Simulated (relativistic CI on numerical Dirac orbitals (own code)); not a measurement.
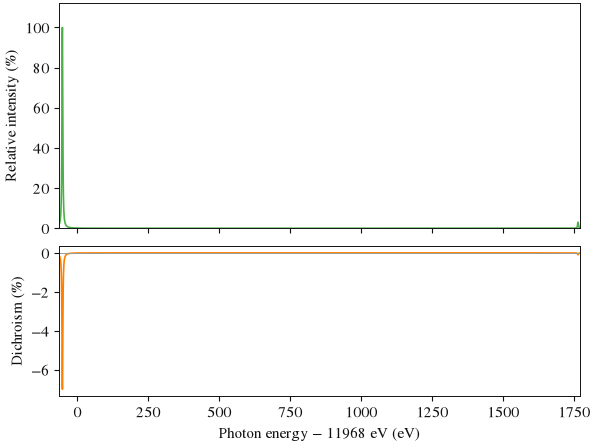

L₂,₃ X-ray absorption of Au³⁺, [Xe] 4f¹⁴ 5d⁸, in a field of Td symmetry with 10Dq = −10,100 cm⁻¹. Multiplet model: relativistic Dirac–Coulomb–Breit theory, one configuration a step, Slater integrals scaled by 0.7, 300 K, Voigt broadening (Lorentzian 3 eV, Gaussian 1 eV full widths), computed with a radial Dirac CI code. Dichroism is for the ground state at zero temperature, magnetised by an exchange field of 10 meV on Sz.

### Describe the spectrum.

The main maxima lie at 11915.8 eV (100), heights in % of the largest; the centroid is at 11968.5 eV. The lower edge holds 0.97 of the intensity (branching ratio, edges parted at 12826 eV), and the core spin-orbit splitting of the orbitals is 1850 eV. The ground state has S = 0.97. The circular dichroism (Δm = −1 less Δm = +1) is largest at 11916.0 eV, −7 % of the isotropic maximum; its integrals over the lower and upper edge are −0.023 and 0.000 of the sum over the three polarisations. The magnetised ground state has ⟨Lz⟩ = −0.09 and ⟨Sz⟩ = −0.04.

Note: free-ion energies, so absolute edge positions are off by a few eV from solids.
